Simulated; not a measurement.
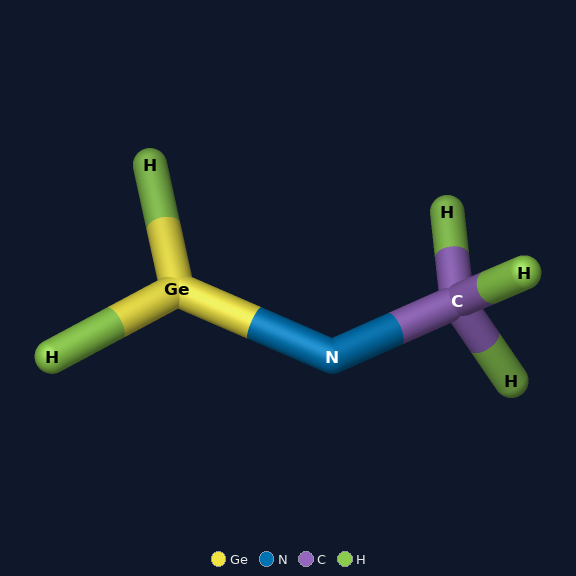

The computed structure is the end point of a PBE0-D4/def2-TZVP optimisation. Level of theory: RKS PBE0-D4/def2-TZVP.

Predict the main results.

The species is CH₅GeN.
- dipole moment: 2.07 D
- harmonic zero-point energy: 147.5 kJ/mol
- dispersion correction: −10.6 kJ/mol

A run of the PBE0-D4/def2-TZVP vibrational analysis behind this (8 atoms in its input) took 33 s of wall time on 8 threads of Arm Neoverse V1. The host was shared with other jobs. The program was a development build.
